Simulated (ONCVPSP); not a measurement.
# Run report: Th, pseudopotential generation

Thorium (Th, Z = 90), core [Xe] 4f14 5d10, reference valence 6s2 6p6 6d2 (an ion of charge +2), valence charge 12. Computed at this level: ONCV potential, PBE, scalar-relativistic, made with ONCVPSP 4.0.1.

The input:
```
# ATOM AND REFERENCE CONFIGURATION
# atsym  z   nc   nv     iexc    psfile
  Th 90.00   13    3        4      upf
#
#   n    l    f
    1    0    2.00
    2    0    2.00
    2    1    6.00
    3    0    2.00
    3    1    6.00
    3    2   10.00
    4    0    2.00
    4    1    6.00
    4    2   10.00
    4    3   14.00
    5    0    2.00
    5    1    6.00
    5    2   10.00
    6    0    2.00
    6    1    6.00
    6    2    2.00
#
# PSEUDOPOTENTIAL AND OPTIMIZATION
# lmax
    3
#
#   l,   rc,      ep,       ncon, nbas, qcut
    0    1.70    0.00    4    7    3.00
    1    2.00    0.00    4    7    3.50
    2    3.60    0.00    4    8    4.40
    3    3.60    0.03    4    8    3.10
#
# LOCAL POTENTIAL
# lloc, lpopt,  rc(5),   dvloc0
    4    5    1.65    3.00
#
# VANDERBILT-KLEINMAN-BYLANDER PROJECTORs
# l, nproj, debl
    0    2    1.50
    1    2    1.20
    2    3    2.70
    3    2    2.10
#
# MODEL CORE CHARGE
# icmod, fcfact, rcfact
    3    5.25    1.45
#
# LOG DERIVATIVE ANALYSIS
# epsh1, epsh2, depsh
   -4.00    5.00    0.02
#
# OUTPUT GRID
# rlmax, drl
    6.00    0.01
#
# TEST CONFIGURATIONS
# ncnf
    4
# nvcnf
#   n    l    f
    4
    6    0    2.00
    6    1    6.00
    6    2    2.00
    7    0    2.00
#
    4
    6    0    2.00
    6    1    6.00
    6    2    2.00
    7    0    1.00
#
    3
    6    0    2.00
    6    1    6.00
    6    2    1.00
#
    3
    6    0    2.00
    6    1    6.00
    6    2    3.00
#
```

Hardware: 1 CPU thread, shared host.

Run as:
```bash
oncvpsp.x < Th.dat > Th.out
```

Output (extracts):
```
ONCVPSP  (Optimized Norm-Conservinng Vanderbilt PSeudopotential)
scalar-relativistic version 4.0.1

#   n    l    f        energy (Ha)
    1    0    2.00    -4.0452537E+03
    2    0    2.00    -7.5050681E+02
    2    1    6.00    -6.2779099E+02
    3    0    2.00    -1.8846019E+02
    3    1    6.00    -1.5421563E+02
    3    2   10.00    -1.2359225E+02
    4    0    2.00    -4.7744436E+01
    4    1    6.00    -3.6553939E+01
    4    2   10.00    -2.4977827E+01
    4    3   14.00    -1.2584491E+01
    5    0    2.00    -1.0888239E+01
    5    1    6.00    -7.4811693E+00
    5    2   10.00    -3.8173962E+00
    6    0    2.00    -2.1607522E+00
    6    1    6.00    -1.3289091E+00
    6    2    2.00    -5.4738797E-01

Reference configufation results
  iterations    21
  all-electron total energy (Ha)   -2.64469116D+04

Begin loop to  construct optimized pseudo wave functions
and semi-local pseudopoentials for all angular momenta

WARNING wellstate: negative energy specified for n= 7 l=  0
WARNING scattering state with energy  0.25000000
WARNING will be used for the first projector

   Wellstate for l =  0  n =  8
     eigenvalue =   0.2500
     asymptotic potential =   0.7500
     half-point radius =  4.6049

Calculating optimized projector #   1

 for l=   0

    Fraction of norm inside rc  0.665498
    Optimizing pswf for qcut=   3.00 a_B^-1,  ecut=   4.49 Ha
    Residual kinetic energy error=  1.22D-01 Ha

    Energy error per electron        Cutoff
         Ha          eV             Ha
         0.01000     0.27211       31.51
         0.00100     0.02721       41.19
         0.00010     0.00272       48.66
         0.00001     0.00027       73.04

Calculating optimized projector #   2

 for l=   0

    Fraction of norm inside rc  0.046251
    Optimizing pswf for qcut=   3.00 a_B^-1,  ecut=   4.49 Ha
    Residual kinetic energy error=  5.04D-02 Ha

    Energy error per electron        Cutoff
         Ha          eV             Ha
         0.01000     0.27211        7.95
         0.00100     0.02721       30.18
         0.00010     0.00272       41.30
         0.00001     0.00027       61.14

WARNING wellstate: negative energy specified for n= 7 l=  1
WARNING scattering state with energy  0.25000000
WARNING will be used for the first projector

   Wellstate for l =  1  n =  8
     eigenvalue =   0.2500
     asymptotic potential =   0.7500
     half-point radius =  5.8617

Calculating optimized projector #   1

 for l=   1

    Fraction of norm inside rc  0.627561
    Optimizing pswf for qcut=   3.49 a_B^-1,  ecut=   6.09 Ha
    Residual kinetic energy error=  1.58D-02 Ha

    Energy error per electron        Cutoff
         Ha          eV             Ha
         0.01000     0.27211        7.54
         0.00100     0.02721       31.30
         0.00010     0.00272       37.66
         0.00001     0.00027       51.23

Calculating optimized projector #   2

 for l=   1

    Fraction of norm inside rc  0.060571
    Optimizing pswf for qcut=   3.49 a_B^-1,  ecut=   6.09 Ha
    Residual kinetic energy error=  6.67D-03 Ha

    Energy error per electron        Cutoff
         Ha          eV             Ha
         0.01000     0.27211        4.04
         0.00100     0.02721       13.00
         0.00010     0.00272       30.48
         0.00001     0.00027       47.24

   Wellstate for l =  2  n = 10
     eigenvalue =   2.1526
     asymptotic potential =   2.6526
     half-point radius =  6.3476

   Wellstate for l =  2  n = 12
     eigenvalue =   4.8526
     asymptotic potential =   5.3526
     half-point radius =  6.0610

Calculating optimized projector #   1

 for l=   2

    Fraction of norm inside rc  0.819434
    Optimizing pswf for qcut=   4.40 a_B^-1,  ecut=   9.67 Ha
    Residual kinetic energy error=  5.02D-09 Ha

    Energy error per electron        Cutoff
         Ha          eV             Ha
         0.01000     0.27211        3.45
         0.00100     0.02721        4.79
         0.00010     0.00272        6.00
         0.00001     0.00027        6.96

Calculating optimized projector #   2

 for l=   2

    Fraction of norm inside rc  0.143119
    Optimizing pswf for qcut=   4.40 a_B^-1,  ecut=   9.67 Ha
    Residual kinetic energy error=  4.54D-06 Ha

    Energy error per electron        Cutoff
         Ha          eV             Ha
         0.01000     0.27211        5.02
         0.00100     0.02721        6.23
         0.00010     0.00272        7.83
         0.00001     0.00027        9.51

Calculating optimized projector #   3

 for l=   2

    Fraction of norm inside rc  0.119233
    Optimizing pswf for qcut=   4.40 a_B^-1,  ecut=   9.67 Ha
    Residual kinetic energy error=  6.23D-04 Ha

    Energy error per electron        Cutoff
         Ha          eV             Ha
         0.01000     0.27211        7.48
         0.00100     0.02721        8.93
         0.00010     0.00272       12.16
         0.00001     0.00027       30.37

WARNING wellstate: localized bound state found for n= 5 l= 3
WARNING this state with energy -0.61085443
WARNING will be used for the first projector

   Wellstate for l =  3  n =  9
     eigenvalue =   1.4891
     asymptotic potential =   1.9891
     half-point radius =  7.0465

Calculating optimized projector #   1

 for l=   3

    Fraction of norm inside rc  0.983912
    Optimizing pswf for qcut=   3.09 a_B^-1,  ecut=   4.79 Ha
    Residual kinetic energy error=  5.87D-02 Ha

    Energy error per electron        Cutoff
         Ha          eV             Ha
         0.01000     0.27211       14.23
         0.00100     0.02721       20.90
         0.00010     0.00272       26.82
         0.00001     0.00027       42.04

Calculating optimized projector #   2

 for l=   3

    Fraction of norm inside rc  0.161989
    Optimizing pswf for qcut=   3.09 a_B^-1,  ecut=   4.79 Ha
    Residual kinetic energy error=  4.67D-01 Ha

    Energy error per electron        Cutoff
         Ha          eV             Ha
         0.01000     0.27211       25.74
         0.00100     0.02721       31.57
         0.00010     0.00272       43.95
         0.00001     0.00027       70.42

Construct Vanderbilt / Kleinmman-Bylander projectors

B matrix Hermiticity error, ll=   0
   1   2   -2.5928E-04

  Orthonormal projector coefficients  9.5462E+00  3.8940E+00

B matrix Hermiticity error, ll=   1
   1   2   -1.3383E-04

  Orthonormal projector coefficients  5.1468E+00  1.7333E+00

B matrix Hermiticity error, ll=   2
   1   2   -1.0727E-04
   1   3   -2.6010E-04
   2   3   -1.0818E-04

  Orthonormal projector coefficients  3.4700E+00  1.1305E+00  1.4516E-01

B matrix Hermiticity error, ll=   3
   1   2   -1.6487E-04

  Orthonormal projector coefficients -5.8858E+01 -1.6984E+00

Model core correction analysis
  based on d2Exc/dn_idn_j

d2excae - all-electron derivatives

   -2.441738D-02   -1.954964D-02   -7.316994D-03
   -1.954962D-02   -2.111222D-02   -1.356141D-02
   -7.316417D-03   -1.356072D-02   -2.173306D-02

d2excps - pseudofunction derivatives with no core correction

   -3.633977D-02   -2.524995D-02   -9.689093D-03
   -2.525159D-02   -2.343320D-02   -1.441658D-02
   -9.689018D-03   -1.441586D-02   -2.158942D-02

rms 2nd derivative error    5.003063E-03

rmatch, rhocmatch    1.3420    3.0173

Teter function model core charge with specified parameters

d2excps - pseudofunction derivatives with core correction

   -2.088440D-02   -1.684841D-02   -7.695487D-03
   -1.684842D-02   -1.801917D-02   -1.288373D-02
   -7.695040D-03   -1.288326D-02   -2.072810D-02

rms 2nd derivative error    2.077837E-03

Pseudoatom total energy  -35.501034

Diagnostic tests using Vanderbilt-Kleinman-Bylander pseudopotentials
  1 or more projectors used as specified by nproj input data

   l    rcore       rmatch      e in        delta e   norm test  slope test

   0   1.7047581   1.7565183  -2.1607522  -0.0000121   1.0001266   1.0001463
   0   1.7047581   1.7565183   0.2500000   0.0000046   1.0004913   1.0004913

   1   2.0035872   2.0644205  -1.3289091  -0.0000054   1.0000906   1.0001070
   1   2.0035872   2.0644205   0.2500000   0.0000012   1.0003202   1.0003202

   2   3.6008942   3.7102252  -0.5473880  -0.0000003   1.0000079   1.0000123
   2   3.6008942   3.7102252   2.1526120   0.0000125   1.0001234   1.0001234
   2   3.6008942   3.7102252   4.8526120   0.0000074   1.0001187   1.0001187

   3   3.6008942   3.7102252  -0.6108544  -0.0000011   0.9993194   0.9993215
   3   3.6008942   3.7102252   1.4891456   0.0000096   0.9998687   0.9998687

 Testing for bound ghosts
   n   l    E NL Schr. Eq   E Basis Diag.   E Cutoff

   1   0       -2.160764       -2.160727     64.75

   2   1       -1.328914       -1.328838     55.34

   3   2       -0.547388       -0.547382     34.25

       3                      -43.829702     30.15  WARNING - GHOST(-)
   4   3       -0.610856       -0.610755     30.15

 Testing for highly-localized positive-energy ghosts
       l    <radius>/rc     E Basis Diag.   E Cutoff

       0        0.646778        4.037816     64.75  WARNING - GHOST(+)

       3        0.426873       10.147283     30.15  WARNING - GHOST(+)

       3        0.392525       16.077089     30.15  WARNING - GHOST(+)

Test configuration 0

   n   l     f        eae           eps        diff
   1   0  2.0000-4045.25366656
   2   0  2.0000 -750.50681002
   2   1  6.0000 -627.79098846
   3   0  2.0000 -188.46018540
   3   1  6.0000 -154.21563114
   3   2 10.0000 -123.59225169
   4   0  2.0000  -47.74443584
   4   1  6.0000  -36.55393882
   4   2 10.0000  -24.97782733
   4   3 14.0000  -12.58449055
   5   0  2.0000  -10.88823896
   5   1  6.0000   -7.48116931
   5   2 10.0000   -3.81739621
   6   0  2.0000   -2.16075220   -2.16076430   -1.21D-05
   6   1  6.0000   -1.32890912   -1.32891449   -5.37D-06
   6   2  2.0000   -0.54738797   -0.54738823   -2.58D-07

    Total energies and differences
      AE_ref= -2.64469116D+04  AE_tst= -2.64469116D+04  dif=  0.00D+00
      PS_ref= -3.55010337D+01  PS_tst= -3.55010337D+01  dif= -7.11D-15
      PSP excitation error=  7.11D-15

Test configuration 1

   n   l     f        eae           eps        diff
   1   0  2.0000-4044.77262417
   2   0  2.0000 -750.02767803
   2   1  6.0000 -627.31186251
   3   0  2.0000 -187.98095649
   3   1  6.0000 -153.73640366
   3   2 10.0000 -123.11313546
   4   0  2.0000  -47.26523905
   4   1  6.0000  -36.07479556
   4   2 10.0000  -24.49875477
   4   3 14.0000  -12.10541337
   5   0  2.0000  -10.40984848
   5   1  6.0000   -7.00316370
   5   2 10.0000   -3.34035729
   6   0  2.0000   -1.68632397   -1.68566885    6.55D-04
   6   1  6.0000   -0.85732192   -0.85769424   -3.72D-04
   6   2  2.0000   -0.11335384   -0.11368190   -3.28D-04
   7   0  2.0000   -0.16218863   -0.16189777    2.91D-04

    Total energies and differences
      AE_ref= -2.64469116D+04  AE_tst= -2.64476124D+04  dif= -7.01D-01
      PS_ref= -3.55010337D+01  PS_tst= -3.62016300D+01  dif= -7.01D-01
      PSP excitation error= -1.96D-04

Test configuration 2

   n   l     f        eae           eps        diff
   1   0  2.0000-4044.99569928
   2   0  2.0000 -750.24990932
   2   1  6.0000 -627.53409367
   3   0  2.0000 -188.20326406
   3   1  6.0000 -153.95871245
   3   2 10.0000 -123.33538833
   4   0  2.0000  -47.48758029
   4   1  6.0000  -36.29712088
   4   2 10.0000  -24.72105351
   4   3 14.0000  -12.32771647
   5   0  2.0000  -10.63197385
   5   1  6.0000   -7.22516764
   5   2 10.0000   -3.56201572
   6   0  2.0000   -1.90733958   -1.90692276    4.17D-04
   6   1  6.0000   -1.07788458   -1.07803987   -1.55D-04
   6   2  2.0000   -0.31794368   -0.31807556   -1.32D-04
   7   0  1.0000   -0.34753966   -0.34729688    2.43D-04

    Total energies and differences
      AE_ref= -2.64469116D+04  AE_tst= -2.64473593D+04  dif= -4.48D-01
      PS_ref= -3.55010337D+01  PS_tst= -3.59487503D+01  dif= -4.48D-01
      PSP excitation error= -3.73D-06

Test configuration 3

   n   l     f        eae           eps        diff
   1   0  2.0000-4045.61028006
   2   0  2.0000 -750.86517096
   2   1  6.0000 -628.14930895
   3   0  2.0000 -188.81771524
   3   1  6.0000 -154.57312420
   3   2 10.0000 -123.94999078
   4   0  2.0000  -48.10096876
   4   1  6.0000  -36.91035753
   4   2 10.0000  -25.33421126
   4   3 14.0000  -12.94081823
   5   0  2.0000  -11.24251011
   5   1  6.0000   -7.83476272
   5   2 10.0000   -4.17006466
   6   0  2.0000   -2.50558719   -2.50536155    2.26D-04
   6   1  6.0000   -1.66203459   -1.66271877   -6.84D-04
   6   2  1.0000   -0.84059150   -0.84201343   -1.42D-03

    Total energies and differences
      AE_ref= -2.64469116D+04  AE_tst= -2.64462200D+04  dif=  6.92D-01
      PS_ref= -3.55010337D+01  PS_tst= -3.48088337D+01  dif=  6.92D-01
      PSP excitation error= -6.37D-04

Test configuration 4

   n   l     f        eae           eps        diff
   1   0  2.0000-4044.94570493
   2   0  2.0000 -750.19767153
   2   1  6.0000 -627.48188375
   3   0  2.0000 -188.15142019
   3   1  6.0000 -153.90688574
   3   2 10.0000 -123.28336791
   4   0  2.0000  -47.43614284
   4   1  6.0000  -36.24569706
   4   2 10.0000  -24.66959341
   4   3 14.0000  -12.27628307
   5   0  2.0000  -10.58097390
   5   1  6.0000   -7.17422181
   5   2 10.0000   -3.51080021
   6   0  2.0000   -1.85766042   -1.85844042   -7.80D-04
   6   1  6.0000   -1.03329276   -1.03345787   -1.65D-04
   6   2  3.0000   -0.28738828   -0.28711027    2.78D-04

    Total energies and differences
      AE_ref= -2.64469116D+04  AE_tst= -2.64473257D+04  dif= -4.14D-01
      PS_ref= -3.55010337D+01  PS_tst= -3.59149904D+01  dif= -4.14D-01
      PSP excitation error= -2.15D-04
```

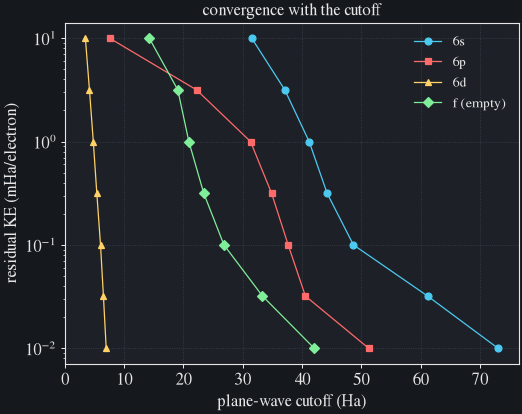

Residual kinetic energy of the pseudo-waves (the first of each channel, and further valence shells) beyond the plane-wave cutoff, as the generator prints it.

- Hardest wave at 1 mHa per electron: 6s, with rc = 1.70 bohr and qcut = 3 1/bohr. The optimisation minimises, but can't always remove, the kinetic energy above qcut²/2 = 4.5 Ha, and a larger rc would as a rule soften the wave at some cost in transferability.
- Cutoffs for 1 mHa per electron: 6s: 41 Ha; 6p: 31 Ha; f (empty): 21 Ha; 6d: 4.8 Ha.
- Cutoffs for the occupied states: 41 Ha for 1 mHa and 49 Ha for 0.1 mHa per electron. The first is set by 6s. The potential isn't sound: its ghost test gives GHOST(-) flagged for f at -1192.7 eV; GHOST(+) flagged for s at 109.9 eV, f at 276.1 eV (flags above 300 eV left out).

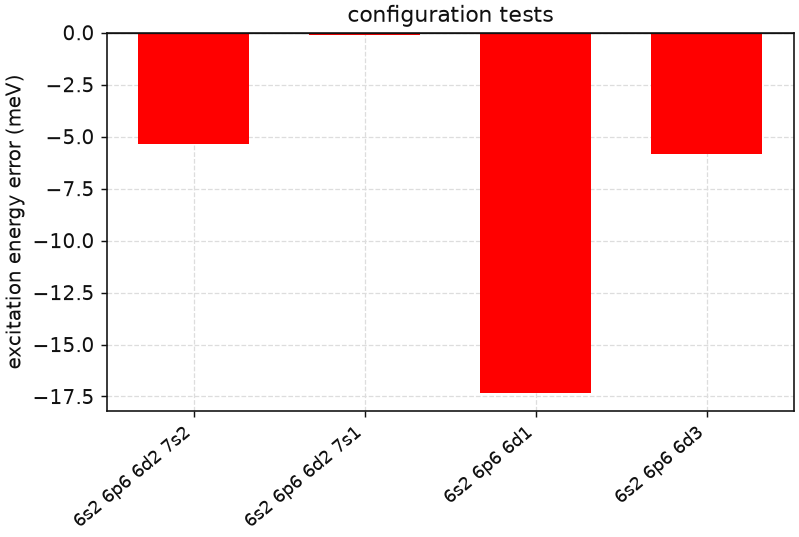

Errors, all-electron minus pseudo, of the energies of valence configurations relative to the unpolarised reference 6s2 6p6 6d2.

- Worst configuration: 6s2 6p6 6d1 (charge +3): the error is -17 meV on an all-electron energy of +18.82 eV relative to the reference, or 0.092 %.
- Errors in meV: 6s2 6p6 6d2 7s2: -5.3; 6s2 6p6 6d2 7s1: -0.1; 6s2 6p6 6d1: -17; 6s2 6p6 6d3: -5.9.
- Configurations within 10 meV and within 50 meV: 3 and 4 of 4.

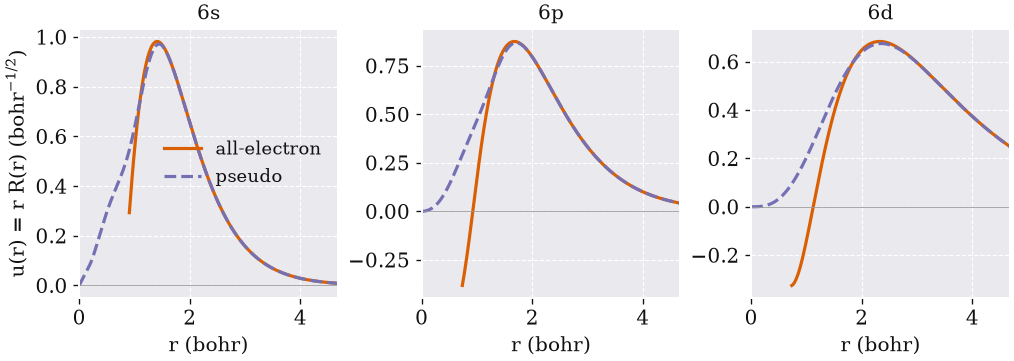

Partial waves u(r) = r R(r), all-electron (solid) and pseudo (dashed). The innermost oscillations of some all-electron curves aren't drawn. Reference configuration 6s2 6p6 6d2.

- Matching radii: 6s at 1.70 bohr; 6p at 2.00 bohr; 6d at 3.60 bohr. The curves merge smoothly, so the plot gives these only roughly.
- Nodes of the pseudo-waves: 6s has no node; 6p has no node; 6d has no node.

Key numbers:

- outcome: generated, with a ghost state
- cutoffs needed: 41 Ha and 49 Ha (the cutoffs at which the residual kinetic energy of the hardest occupied pseudo-wave falls to 1 and 0.1 mHa per electron)
- ghost test: GHOST(-) flagged for f at -1192.7 eV; GHOST(+) flagged for s at 109.9 eV, f at 276.1 eV (flags above 300 eV left out)
- largest excitation error: -17 meV (all-electron minus pseudo) for 6s2 6p6 6d1, out of 4 test configurations
- rms error of d²Exc/dni dnj: 5.00 mHa without and 2.08 mHa with the model core
- range over which the phases arctan(r R′/R) at the test radius agree within 0.05 rad (a looser test near the poles than one of phase shifts): s: up to about 3.1 Ha; p: up to about 2.6 Ha; d: over the whole range computed; f: not judged, since its reference level lies on a steep step
- wall time: 7.5 s

Notes:

The potential has a bound ghost state, so it can't be used as it stands. Warnings of the program, in the generation or the tests: wellstate: localized bound state found for n= 5 l= 3; wellstate: negative energy specified for n= 7 l= 0; wellstate: negative energy specified for n= 7 l= 1.
